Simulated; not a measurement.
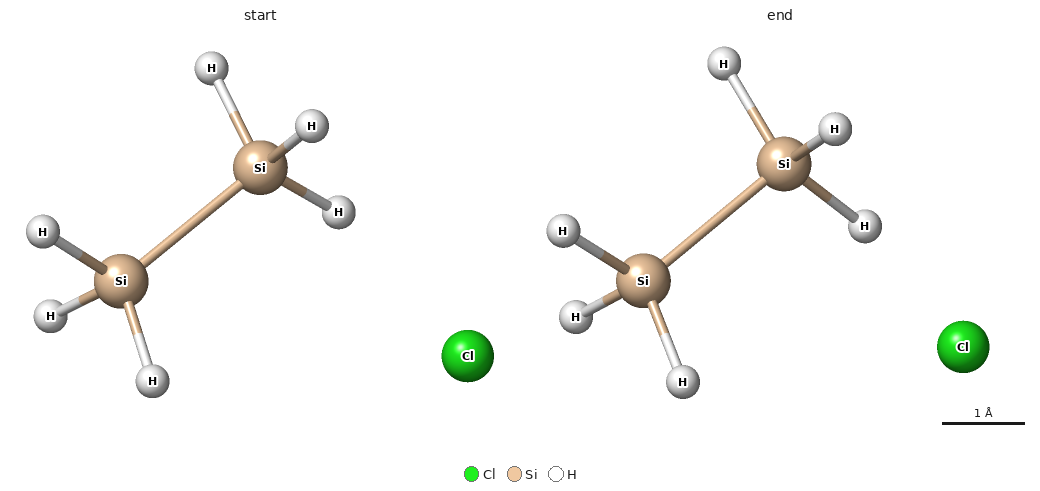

The structure of Si2H6Cl (charge −1) before (left) and after (right) a relaxation, at one scale.

A ball-and-stick model, seen at a tilt.

The run prepares the start of a later molecular dynamics calculation, from a guessed geometry.

The calculation used RKS PBE0/def2-SVP. Set-up: no spin polarisation; force threshold 0.02 eV/Å; at most 40 steps.

Q: What changed between the two?

A: The Cl atom moves most after the best rigid fit: 0.38 Å. By element the largest moves are Cl 0.38 Å, H 0.21 Å, Si 0.09 Å. Some distances before and after: Cl–H 2.513 → 1.984 Å, H–Si 1.439 → 1.573 Å, Si–Si 2.299 → 2.347 Å, H–Si 1.466 → 1.500 Å. Bond angles that change, for instance: H–Si–H 110.0° → 121.6°, Si–Si–H 115.9° → 109.6°, Si–Si–H 107.7° → 103.2°. After 5 accepted moves (6 points after the start) the energy has fallen by 25.5 kJ/mol. Largest force component: 1.5 eV/Å at the start, 0.014 eV/Å at the end. The line search rejected the trial step at point 4 of the run, counted from 0. Cost: 13 s on 2 threads of Arm Neoverse N1, on a shared host, peak memory 0.14 GiB.

Limits of the set-up: the start holds two separate molecules, 2.5 Å apart at their closest, whose relative position is a soft coordinate and is computed without a dispersion correction; the basis has no diffuse functions, which an anion needs.
